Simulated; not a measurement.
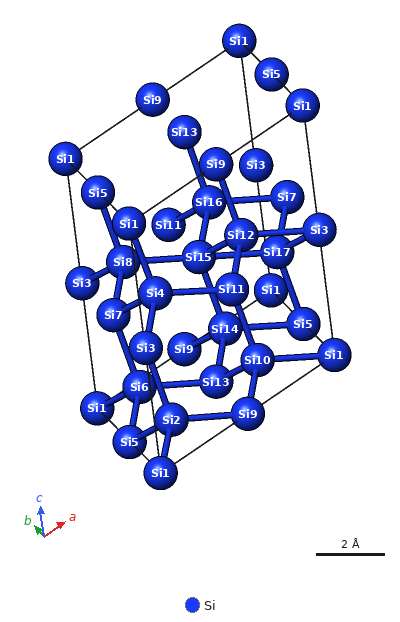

The input geometry (ball-and-stick view of the cell of the calculation, seen slightly off an axis; atoms are numbered from 1 in the order of the input). Near neighbours in the crystal (not all of them lie inside the picture): Si has 4 Si at 2.31 to 2.39 Å; Si has 5 Si at 2.31 to 2.39 Å.

**Molecular dynamics of Si (part 1 of 2)**

The run: molecular dynamics of Si (defect cell, 17 atoms in the cell). Method and program: DFT PBE, scalar-relativistic, plane waves, PAW, PAW set soft_1, no spin polarisation.

It belongs to a series of runs on one base structure; here: dynamics from the start. Figures and captions count atoms from 1; the log counts them from 0 in places.

**The program's output**
```
Warning: md: disabling space-group detection — thermal motion breaks the input geometry's symmetry, so no spatial operation reduces the k-mesh or symmetrises the density; time reversal is kept, so that k and −k are solved as one point where they differ and the mesh holds both, and exact exchange and, on two spinor components, a DFT+U term hold to it where the run has them: on two components no moment then forms, and a state that bears one, which a typed moment (crystal.atoms[].spin; refused beside efield: under a hybrid functional) reaches, can lie lower, under hf by electronvolts; crystal.symmetry.detect: false (a key that needs symmetry detection or time reversal refuses this as the deck is read) with time_reversal: false beside it drops time reversal too
Engine: dft, aarch64-unknown-linux-gnu
Pseudopotentials: kind: paw
Pseudopotential: Si, paw, valence charge 4, recommended cutoff 420 eV (normal), [file]
Functional definition: PBE
  parameter kappa = 0.804
  parameter beta = 0.06672455060314922
  exchange = pbe_x(kappa = kappa, mu = beta*pi^2/3)
  correlation = pbe_c(beta = beta)
Crystal: 17 atoms, lattice volume = 320.206 Å³
Basis set: ecut = 420 eV, 6231 PW (Γ), exchange–correlation on 108×108×108 points (8 copies of the dense FFT grid, shifted against one another)
Bands: 51, of which v1, the nominal top of the filled ones, is band 34 counted from 1 (33 counted from 0)
Symmetry: 1 space group operations
k-points: 8
Non-local potential: Si, projectors of the file, l = 0: 2, l = 1: 2, l = 2: 1
PAW form: soft (Blöchl's): semilocal exchange-correlation on the pseudo side does not see the compensation charge
PAW one-centre angular grid: Si, 110 points (default); XC on 64 Gauss nodes
Initial density: superposition of atomic densities (chi_scale 0.1, normalization cell)
Initial wavefunctions: pseudopotential atomic-orbital guess
Functional: x = pbe(κ = 0.804, μ = 0.2195149727645171), c = pbe(β = 0.06672455060314922)
SCF iter   1: F=—  HF=-10806.185616 eV  |F-HF|=—  |Δ(HF+E_count)|=         —  Δρ=4.52e-2  dr2=6.39e0  ethr=3.10e-3  ⟨swp⟩=11.6  Hψ=2580  notcnv=0  defer=4
preconditioner: auto → Resta (q_TF=auto, 2.107 Å⁻¹)  ε∞=5.5  [insulator: Δε(μ)=0.167 eV  Ē_g=8.108 eV  σ=0.050 eV  W_gap=0.56  n_scr=58 (ndim 8)  ℏωp=17.1 eV  f_vac=0.000  D(μ)=4.33/eV (n_scr^D=14)  ε∞_Penn≈5.5]
SCF iter   2: F=—  HF=-10805.078193 eV  |F-HF|=—  |Δ(HF+E_count)|=    1.11e0  Δρ=2.61e-2  dr2=2.17e0  ethr=3.10e-3  ⟨swp⟩=2.2  Hψ=515  notcnv=0  defer=25
SCF iter   3: F=—  HF=-10804.562604 eV  |F-HF|=—  |Δ(HF+E_count)|=   5.16e-1  Δρ=2.32e-3  dr2=2.06e-2  ethr=3.10e-3  ⟨swp⟩=3.2  Hψ=749  notcnv=0  defer=25
SCF iter   4: F=—  HF=-10804.577575 eV  |F-HF|=—  |Δ(HF+E_count)|=   1.50e-2  Δρ=7.24e-4  dr2=2.31e-3  ethr=3.03e-5  ⟨swp⟩=2.5  Hψ=670  notcnv=0  defer=29
SCF iter   5: F=—  HF=-10804.580174 eV  |F-HF|=—  |Δ(HF+E_count)|=   2.60e-3  Δρ=1.22e-4  dr2=1.24e-4  ethr=3.40e-6  ⟨swp⟩=2.0  Hψ=639  notcnv=0  defer=29
SCF iter   6: F=—  HF=-10804.580239 eV  |F-HF|=—  |Δ(HF+E_count)|=   6.55e-5  Δρ=3.67e-5  dr2=1.15e-5  ethr=1.83e-7  ⟨swp⟩=2.0  Hψ=567  notcnv=0  defer=29
SCF iter   7: F=—  HF=-10804.580133 eV  |F-HF|=—  |Δ(HF+E_count)|=   1.06e-4  Δρ=8.15e-6  dr2=3.60e-7  ethr=1.69e-8  ⟨swp⟩=2.1  Hψ=573  notcnv=0  defer=28
SCF iter   8: F=—  HF=-10804.580133 eV  |F-HF|=—  |Δ(HF+E_count)|=   3.36e-7  Δρ=2.22e-6  dr2=2.39e-8  ethr=5.30e-10  ⟨swp⟩=2.0  Hψ=648  notcnv=0  defer=28
SCF iter   9: F=-10804.580133 eV  HF=-10804.580133 eV  |F-HF|=4.18e-10  |Δ(HF+E_count)|=   2.13e-8  Δρ=6.06e-7  dr2=2.42e-9  ethr=2.50e-11  ⟨swp⟩=4.9  Hψ=1275  notcnv=0
SCF 1 converged in 9 iterations: F = -10804.580133 eV  dr2 = 2.42e-9
  greatest PAW one-centre occupation: 0.713 electrons in one spin orbital (limit 2), on the Si atom at site 16 (counted from 0), in its partial waves of l = 0
md step     0: t =     0.00 fs  T =  1411.8 K  F+E_penalty+E_count = -10804.58013332 eV  E_kin = 3.102240 eV  (9 SCF iters)
Initial density: handed on by an earlier stage of this run
Initial wavefunctions: those handed on with the density
iter 1 solved again at ethr=2.88e-5 eV; its pass at ethr=3.10e-3 eV (dr2=1.96e-2 eV) is discarded
SCF iter   1: F=—  HF=-10804.520879 eV  |F-HF|=—  |Δ(HF+E_count)|=         —  Δρ=2.07e-3  dr2=2.40e-2  ethr=2.88e-5  ⟨swp⟩=6.0  Hψ=2364  notcnv=0  defer=6
preconditioner: auto → Resta (q_TF=auto, 2.107 Å⁻¹)  ε∞=5.6  [insulator: Δε(μ)=0.214 eV  Ē_g=7.975 eV  σ=0.050 eV  W_gap=0.66  n_scr=58 (ndim 8)  ℏωp=17.1 eV  f_vac=0.000  D(μ)=4.26/eV (n_scr^D=14)  ε∞_Penn≈5.6]
SCF iter   2: F=—  HF=-10804.515978 eV  |F-HF|=—  |Δ(HF+E_count)|=   4.90e-3  Δρ=1.00e-3  dr2=3.36e-3  ethr=2.88e-5  ⟨swp⟩=2.5  Hψ=607  notcnv=0  defer=4
SCF iter   3: F=—  HF=-10804.515319 eV  |F-HF|=—  |Δ(HF+E_count)|=   6.59e-4  Δρ=2.28e-4  dr2=1.14e-4  ethr=4.95e-6  ⟨swp⟩=3.1  Hψ=679  notcnv=0  defer=4
SCF iter   4: F=—  HF=-10804.515331 eV  |F-HF|=—  |Δ(HF+E_count)|=   1.22e-5  Δρ=2.88e-5  dr2=3.14e-6  ethr=1.68e-7  ⟨swp⟩=2.0  Hψ=664  notcnv=0  defer=4
SCF iter   5: F=—  HF=-10804.515232 eV  |F-HF|=—  |Δ(HF+E_count)|=   9.94e-5  Δρ=5.81e-6  dr2=1.83e-7  ethr=4.62e-9  ⟨swp⟩=2.5  Hψ=673  notcnv=0  defer=4
SCF iter   6: F=—  HF=-10804.515232 eV  |F-HF|=—  |Δ(HF+E_count)|=   1.23e-7  Δρ=1.77e-6  dr2=2.30e-8  ethr=2.50e-11  ⟨swp⟩=5.1  Hψ=1444  notcnv=0
SCF iter   7: F=-10804.515232 eV  HF=-10804.515232 eV  |F-HF|=1.58e-9  |Δ(HF+E_count)|=   9.88e-9  Δρ=5.53e-7  dr2=3.36e-9  ethr=2.50e-11  ⟨swp⟩=4.6  Hψ=1246  notcnv=0
SCF 2 converged in 7 iterations: F = -10804.515232 eV  dr2 = 3.36e-9
md step     1: t =     2.00 fs  T =  1414.4 K  F+E_penalty+E_count = -10804.51523166 eV  E_kin = 3.108072 eV  (7 SCF iters)
[... from here on the SCF iterations and repeated set-up lines of each step are left out, up to the last step ...]
SCF 3 converged in 6 iterations: F = -10804.326204 eV  dr2 = 1.32e-8
md step     2: t =     4.00 fs  T =  1469.3 K  F+E_penalty+E_count = -10804.32620388 eV  E_kin = 3.228607 eV  (6 SCF iters)
md step     3: t =     6.00 fs  T =  1220.8 K  F+E_penalty+E_count = -10804.04118763 eV  E_kin = 2.682557 eV  (7 SCF iters)
md step     4: t =     8.00 fs  T =  1177.2 K  F+E_penalty+E_count = -10803.69008666 eV  E_kin = 2.586696 eV  (7 SCF iters)
md step     5: t =    10.00 fs  T =   939.7 K  F+E_penalty+E_count = -10803.30214922 eV  E_kin = 2.064967 eV  (5 SCF iters)
md step     6: t =    12.00 fs  T =   777.7 K  F+E_penalty+E_count = -10802.93892905 eV  E_kin = 1.708856 eV  (6 SCF iters)
md step     7: t =    14.00 fs  T =   745.7 K  F+E_penalty+E_count = -10802.65109147 eV  E_kin = 1.638636 eV  (6 SCF iters)
md step     8: t =    16.00 fs  T =   594.9 K  F+E_penalty+E_count = -10802.47433261 eV  E_kin = 1.307289 eV  (5 SCF iters)
md step     9: t =    18.00 fs  T =   503.2 K  F+E_penalty+E_count = -10802.41193091 eV  E_kin = 1.105807 eV  (5 SCF iters)
md step    10: t =    20.00 fs  T =   566.7 K  F+E_penalty+E_count = -10802.44377252 eV  E_kin = 1.245276 eV  (6 SCF iters)
md step    11: t =    22.00 fs  T =   628.9 K  F+E_penalty+E_count = -10802.55482874 eV  E_kin = 1.382052 eV  (6 SCF iters)
md step    12: t =    24.00 fs  T =   735.0 K  F+E_penalty+E_count = -10802.71662615 eV  E_kin = 1.615018 eV  (5 SCF iters)
md step    13: t =    26.00 fs  T =   729.4 K  F+E_penalty+E_count = -10802.88194831 eV  E_kin = 1.602837 eV  (5 SCF iters)
md step    14: t =    28.00 fs  T =   833.7 K  F+E_penalty+E_count = -10803.02728663 eV  E_kin = 1.832064 eV  (6 SCF iters)
md step    15: t =    30.00 fs  T =   992.6 K  F+E_penalty+E_count = -10803.14043123 eV  E_kin = 2.181111 eV  (5 SCF iters)
md step    16: t =    32.00 fs  T =   943.5 K  F+E_penalty+E_count = -10803.19015744 eV  E_kin = 2.073336 eV  (5 SCF iters)
md step    17: t =    34.00 fs  T =   960.7 K  F+E_penalty+E_count = -10803.18830186 eV  E_kin = 2.110960 eV  (5 SCF iters)
md step    18: t =    36.00 fs  T =   912.7 K  F+E_penalty+E_count = -10803.15925386 eV  E_kin = 2.005648 eV  (6 SCF iters)
md step    19: t =    38.00 fs  T =   961.7 K  F+E_penalty+E_count = -10803.11586393 eV  E_kin = 2.113216 eV  (5 SCF iters)
md step    20: t =    40.00 fs  T =   806.4 K  F+E_penalty+E_count = -10803.05012938 eV  E_kin = 1.771904 eV  (7 SCF iters)
md step    21: t =    42.00 fs  T =   773.0 K  F+E_penalty+E_count = -10802.96753922 eV  E_kin = 1.698628 eV  (5 SCF iters)
md step    22: t =    44.00 fs  T =   782.1 K  F+E_penalty+E_count = -10802.90488816 eV  E_kin = 1.718597 eV  (6 SCF iters)
md step    23: t =    46.00 fs  T =   935.9 K  F+E_penalty+E_count = -10802.86067892 eV  E_kin = 2.056475 eV  (6 SCF iters)
md step    24: t =    48.00 fs  T =   928.9 K  F+E_penalty+E_count = -10802.80885502 eV  E_kin = 2.041127 eV  (6 SCF iters)
md step    25: t =    50.00 fs  T =   879.6 K  F+E_penalty+E_count = -10802.73247801 eV  E_kin = 1.932783 eV  (6 SCF iters)
md step    26: t =    52.00 fs  T =   861.7 K  F+E_penalty+E_count = -10802.65011117 eV  E_kin = 1.893573 eV  (6 SCF iters)
md step    27: t =    54.00 fs  T =   722.5 K  F+E_penalty+E_count = -10802.60480147 eV  E_kin = 1.587729 eV  (5 SCF iters)
md step    28: t =    56.00 fs  T =   775.0 K  F+E_penalty+E_count = -10802.59642679 eV  E_kin = 1.703104 eV  (5 SCF iters)
md step    29: t =    58.00 fs  T =   786.2 K  F+E_penalty+E_count = -10802.60035459 eV  E_kin = 1.727523 eV  (5 SCF iters)
md step    30: t =    60.00 fs  T =   721.6 K  F+E_penalty+E_count = -10802.61204635 eV  E_kin = 1.585697 eV  (7 SCF iters)
md step    31: t =    62.00 fs  T =   856.4 K  F+E_penalty+E_count = -10802.64143254 eV  E_kin = 1.881816 eV  (5 SCF iters)
md step    32: t =    64.00 fs  T =   920.2 K  F+E_penalty+E_count = -10802.67699909 eV  E_kin = 2.022082 eV  (6 SCF iters)
md step    33: t =    66.00 fs  T =   991.2 K  F+E_penalty+E_count = -10802.70666557 eV  E_kin = 2.178048 eV  (6 SCF iters)
md step    34: t =    68.00 fs  T =  1001.1 K  F+E_penalty+E_count = -10802.71760981 eV  E_kin = 2.199728 eV  (6 SCF iters)
md step    35: t =    70.00 fs  T =   951.4 K  F+E_penalty+E_count = -10802.69424443 eV  E_kin = 2.090664 eV  (6 SCF iters)
md step    36: t =    72.00 fs  T =   994.5 K  F+E_penalty+E_count = -10802.65007416 eV  E_kin = 2.185432 eV  (5 SCF iters)
md step    37: t =    74.00 fs  T =  1057.4 K  F+E_penalty+E_count = -10802.60018068 eV  E_kin = 2.323569 eV  (6 SCF iters)
md step    38: t =    76.00 fs  T =  1084.5 K  F+E_penalty+E_count = -10802.54370472 eV  E_kin = 2.383173 eV  (5 SCF iters)
md step    39: t =    78.00 fs  T =  1166.0 K  F+E_penalty+E_count = -10802.47570677 eV  E_kin = 2.562276 eV  (5 SCF iters)
md step    40: t =    80.00 fs  T =  1166.1 K  F+E_penalty+E_count = -10802.38235006 eV  E_kin = 2.562439 eV  (7 SCF iters)
md step    41: t =    82.00 fs  T =  1080.5 K  F+E_penalty+E_count = -10802.23882556 eV  E_kin = 2.374212 eV  (5 SCF iters)
md step    42: t =    84.00 fs  T =   967.8 K  F+E_penalty+E_count = -10802.05805782 eV  E_kin = 2.126667 eV  (5 SCF iters)
md step    43: t =    86.00 fs  T =   874.4 K  F+E_penalty+E_count = -10801.87783568 eV  E_kin = 1.921333 eV  (5 SCF iters)
md step    44: t =    88.00 fs  T =   780.6 K  F+E_penalty+E_count = -10801.71010999 eV  E_kin = 1.715364 eV  (5 SCF iters)
md step    45: t =    90.00 fs  T =   803.0 K  F+E_penalty+E_count = -10801.57121630 eV  E_kin = 1.764457 eV  (6 SCF iters)
md step    46: t =    92.00 fs  T =   710.2 K  F+E_penalty+E_count = -10801.48228278 eV  E_kin = 1.560530 eV  (5 SCF iters)
md step    47: t =    94.00 fs  T =   694.5 K  F+E_penalty+E_count = -10801.46384860 eV  E_kin = 1.526143 eV  (5 SCF iters)
md step    48: t =    96.00 fs  T =   760.6 K  F+E_penalty+E_count = -10801.51436022 eV  E_kin = 1.671411 eV  (5 SCF iters)
md step    49: t =    98.00 fs  T =   873.4 K  F+E_penalty+E_count = -10801.63412209 eV  E_kin = 1.919134 eV  (6 SCF iters)
md step    50: t =   100.00 fs  T =   970.0 K  F+E_penalty+E_count = -10801.79624562 eV  E_kin = 2.131489 eV  (7 SCF iters)
md step    51: t =   102.00 fs  T =  1108.5 K  F+E_penalty+E_count = -10801.96124588 eV  E_kin = 2.435945 eV  (5 SCF iters)
md step    52: t =   104.00 fs  T =  1211.8 K  F+E_penalty+E_count = -10802.08720797 eV  E_kin = 2.662937 eV  (5 SCF iters)
md step    53: t =   106.00 fs  T =  1243.0 K  F+E_penalty+E_count = -10802.15574629 eV  E_kin = 2.731396 eV  (5 SCF iters)
md step    54: t =   108.00 fs  T =  1205.2 K  F+E_penalty+E_count = -10802.18995974 eV  E_kin = 2.648340 eV  (6 SCF iters)
md step    55: t =   110.00 fs  T =  1211.2 K  F+E_penalty+E_count = -10802.19587221 eV  E_kin = 2.661407 eV  (5 SCF iters)
md step    56: t =   112.00 fs  T =  1114.8 K  F+E_penalty+E_count = -10802.17031960 eV  E_kin = 2.449668 eV  (5 SCF iters)
md step    57: t =   114.00 fs  T =  1153.6 K  F+E_penalty+E_count = -10802.12630355 eV  E_kin = 2.534851 eV  (6 SCF iters)
md step    58: t =   116.00 fs  T =  1063.8 K  F+E_penalty+E_count = -10802.06195681 eV  E_kin = 2.337685 eV  (6 SCF iters)
md step    59: t =   118.00 fs  T =  1049.3 K  F+E_penalty+E_count = -10801.98514752 eV  E_kin = 2.305856 eV  (5 SCF iters)
md step    60: t =   120.00 fs  T =  1021.0 K  F+E_penalty+E_count = -10801.93410602 eV  E_kin = 2.243620 eV  (7 SCF iters)
md step    61: t =   122.00 fs  T =   917.1 K  F+E_penalty+E_count = -10801.92044713 eV  E_kin = 2.015148 eV  (6 SCF iters)
md step    62: t =   124.00 fs  T =   979.2 K  F+E_penalty+E_count = -10801.93705150 eV  E_kin = 2.151627 eV  (5 SCF iters)
md step    63: t =   126.00 fs  T =  1040.0 K  F+E_penalty+E_count = -10801.97838336 eV  E_kin = 2.285335 eV  (6 SCF iters)
md step    64: t =   128.00 fs  T =  1027.3 K  F+E_penalty+E_count = -10802.02970784 eV  E_kin = 2.257430 eV  (5 SCF iters)
md step    65: t =   130.00 fs  T =  1085.7 K  F+E_penalty+E_count = -10802.06586484 eV  E_kin = 2.385813 eV  (6 SCF iters)
md step    66: t =   132.00 fs  T =  1023.1 K  F+E_penalty+E_count = -10802.06243576 eV  E_kin = 2.248087 eV  (6 SCF iters)
md step    67: t =   134.00 fs  T =  1011.4 K  F+E_penalty+E_count = -10801.99869580 eV  E_kin = 2.222462 eV  (5 SCF iters)
md step    68: t =   136.00 fs  T =  1002.3 K  F+E_penalty+E_count = -10801.89393931 eV  E_kin = 2.202500 eV  (5 SCF iters)
md step    69: t =   138.00 fs  T =   952.8 K  F+E_penalty+E_count = -10801.78207967 eV  E_kin = 2.093600 eV  (6 SCF iters)
md step    70: t =   140.00 fs  T =   880.3 K  F+E_penalty+E_count = -10801.67439706 eV  E_kin = 1.934396 eV  (7 SCF iters)
md step    71: t =   142.00 fs  T =   861.3 K  F+E_penalty+E_count = -10801.58639332 eV  E_kin = 1.892622 eV  (5 SCF iters)
md step    72: t =   144.00 fs  T =   813.1 K  F+E_penalty+E_count = -10801.53513549 eV  E_kin = 1.786831 eV  (5 SCF iters)
md step    73: t =   146.00 fs  T =   818.0 K  F+E_penalty+E_count = -10801.51980606 eV  E_kin = 1.797516 eV  (5 SCF iters)
md step    74: t =   148.00 fs  T =   795.0 K  F+E_penalty+E_count = -10801.56080560 eV  E_kin = 1.746950 eV  (5 SCF iters)
md step    75: t =   150.00 fs  T =   936.8 K  F+E_penalty+E_count = -10801.66872538 eV  E_kin = 2.058453 eV  (5 SCF iters)
md step    76: t =   152.00 fs  T =   908.7 K  F+E_penalty+E_count = -10801.81317871 eV  E_kin = 1.996737 eV  (5 SCF iters)
md step    77: t =   154.00 fs  T =   883.7 K  F+E_penalty+E_count = -10801.96920709 eV  E_kin = 1.941825 eV  (6 SCF iters)
md step    78: t =   156.00 fs  T =   949.0 K  F+E_penalty+E_count = -10802.09647293 eV  E_kin = 2.085428 eV  (6 SCF iters)
md step    79: t =   158.00 fs  T =  1009.7 K  F+E_penalty+E_count = -10802.15862981 eV  E_kin = 2.218787 eV  (5 SCF iters)
md step    80: t =   160.00 fs  T =  1242.9 K  F+E_penalty+E_count = -10802.16399493 eV  E_kin = 2.731268 eV  (7 SCF iters)
md step    81: t =   162.00 fs  T =  1201.1 K  F+E_penalty+E_count = -10802.11401182 eV  E_kin = 2.639321 eV  (5 SCF iters)
md step    82: t =   164.00 fs  T =  1220.7 K  F+E_penalty+E_count = -10802.04670263 eV  E_kin = 2.682399 eV  (6 SCF iters)
md step    83: t =   166.00 fs  T =  1422.2 K  F+E_penalty+E_count = -10801.99260822 eV  E_kin = 3.125094 eV  (5 SCF iters)
md step    84: t =   168.00 fs  T =  1473.2 K  F+E_penalty+E_count = -10801.94001535 eV  E_kin = 3.237294 eV  (5 SCF iters)
md step    85: t =   170.00 fs  T =  1373.9 K  F+E_penalty+E_count = -10801.88882507 eV  E_kin = 3.018974 eV  (5 SCF iters)
md step    86: t =   172.00 fs  T =  1342.9 K  F+E_penalty+E_count = -10801.82177306 eV  E_kin = 2.950877 eV  (5 SCF iters)
md step    87: t =   174.00 fs  T =  1342.9 K  F+E_penalty+E_count = -10801.72262552 eV  E_kin = 2.950945 eV  (5 SCF iters)
md step    88: t =   176.00 fs  T =  1231.2 K  F+E_penalty+E_count = -10801.62802689 eV  E_kin = 2.705407 eV  (5 SCF iters)
md step    89: t =   178.00 fs  T =  1184.4 K  F+E_penalty+E_count = -10801.55146757 eV  E_kin = 2.602700 eV  (6 SCF iters)
md step    90: t =   180.00 fs  T =  1242.7 K  F+E_penalty+E_count = -10801.48345448 eV  E_kin = 2.730676 eV  (7 SCF iters)
md step    91: t =   182.00 fs  T =  1159.0 K  F+E_penalty+E_count = -10801.42530919 eV  E_kin = 2.546917 eV  (5 SCF iters)
md step    92: t =   184.00 fs  T =  1113.6 K  F+E_penalty+E_count = -10801.38636099 eV  E_kin = 2.446949 eV  (5 SCF iters)
md step    93: t =   186.00 fs  T =  1119.4 K  F+E_penalty+E_count = -10801.38934099 eV  E_kin = 2.459781 eV  (5 SCF iters)
md step    94: t =   188.00 fs  T =  1142.8 K  F+E_penalty+E_count = -10801.43094367 eV  E_kin = 2.511191 eV  (5 SCF iters)
md step    95: t =   190.00 fs  T =  1177.0 K  F+E_penalty+E_count = -10801.49423530 eV  E_kin = 2.586329 eV  (5 SCF iters)
md step    96: t =   192.00 fs  T =  1221.2 K  F+E_penalty+E_count = -10801.58787161 eV  E_kin = 2.683440 eV  (5 SCF iters)
md step    97: t =   194.00 fs  T =  1340.6 K  F+E_penalty+E_count = -10801.72811936 eV  E_kin = 2.945955 eV  (5 SCF iters)
md step    98: t =   196.00 fs  T =  1342.1 K  F+E_penalty+E_count = -10801.88361396 eV  E_kin = 2.949050 eV  (5 SCF iters)
md step    99: t =   198.00 fs  T =  1584.9 K  F+E_penalty+E_count = -10802.02319764 eV  E_kin = 3.482797 eV  (5 SCF iters)
md step   100: t =   200.00 fs  T =  1482.3 K  F+E_penalty+E_count = -10802.11420655 eV  E_kin = 3.257182 eV  (7 SCF iters)
md step   101: t =   202.00 fs  T =  1289.6 K  F+E_penalty+E_count = -10802.14553436 eV  E_kin = 2.833738 eV  (5 SCF iters)
md step   102: t =   204.00 fs  T =  1258.9 K  F+E_penalty+E_count = -10802.11623326 eV  E_kin = 2.766439 eV  (5 SCF iters)
md step   103: t =   206.00 fs  T =  1246.5 K  F+E_pe
[...]
SCF iter   1: F=—  HF=-10801.687470 eV  |F-HF|=—  |Δ(HF+E_count)|=         —  Δρ=1.66e-3  dr2=1.20e-2  ethr=1.46e-5  ⟨swp⟩=4.5  Hψ=2484  notcnv=0
preconditioner: auto → Kerker (q_TF=auto, 2.107 Å⁻¹)  [metal: Δε(μ)=0.054 eV  Ē_g=7.539 eV  σ=0.050 eV  W_gap=0.26  n_scr=58 (ndim 8)  ℏωp=17.1 eV  f_vac=0.000  D(μ)=4.93/eV (n_scr^D=26)]
SCF iter   2: F=—  HF=-10801.685651 eV  |F-HF|=—  |Δ(HF+E_count)|=   1.82e-3  Δρ=9.42e-4  dr2=3.43e-3  ethr=1.46e-5  ⟨swp⟩=1.0  Hψ=408  notcnv=0
SCF iter   3: F=—  HF=-10801.685018 eV  |F-HF|=—  |Δ(HF+E_count)|=   6.33e-4  Δρ=9.68e-5  dr2=2.68e-5  ethr=5.04e-6  ⟨swp⟩=2.8  Hψ=639  notcnv=0
SCF iter   4: F=—  HF=-10801.685002 eV  |F-HF|=—  |Δ(HF+E_count)|=   1.55e-5  Δρ=1.96e-5  dr2=1.85e-6  ethr=3.94e-8  ⟨swp⟩=2.4  Hψ=682  notcnv=0
SCF iter   5: F=—  HF=-10801.684975 eV  |F-HF|=—  |Δ(HF+E_count)|=   2.77e-5  Δρ=5.05e-6  dr2=1.59e-7  ethr=2.72e-9  ⟨swp⟩=2.1  Hψ=657  notcnv=0
SCF iter   6: F=-10801.684975 eV  HF=-10801.684975 eV  |F-HF|=6.24e-10  |Δ(HF+E_count)|=   4.71e-8  Δρ=9.43e-7  dr2=6.05e-9  ethr=2.50e-11  ⟨swp⟩=5.0  Hψ=1398  notcnv=0
SCF 211 converged in 6 iterations: F = -10801.684975 eV  dr2 = 6.05e-9
md step   210: t =   420.00 fs  T =  1173.2 K  F+E_penalty+E_count = -10801.68497478 eV  E_kin = 2.578095 eV  (6 SCF iters)
```

A run of the PBE dynamics calculation behind this (17 atoms in its input) took 18 min of wall time on one thread of Arm Neoverse V1, with a peak memory of 0.57 GiB. Command: `dft run input.yaml --threads 1 --pin off --max-ram 3072MiB --backend cpu --events-out ev --progress --plain --runs-dir out`. The host was shared with other jobs. The program was a development build.
